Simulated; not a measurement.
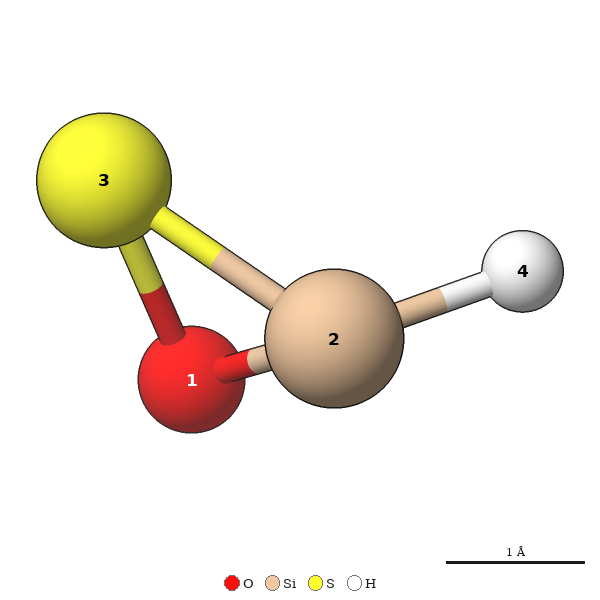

The atoms are numbered. Charge 0, doublet. Computed geometry: PBE0-D4/def2-TZVP optimisation. No frequency run is at hand to confirm it as a minimum.

Which atoms are bonded, and how long are the bonds?

```tsv
bond	length (Å)	order
O1–Si2	1.659	single
O1–S3	1.790	single
Si2–S3	2.068	single
Si2–H4	1.504	single
```

Timing: the PBE0-D4/def2-TZVP relaxation behind this (4 atoms in its input) needed 20 s of wall time on 2 threads of Arm Neoverse V1. The host was shared, and the program was a development build.
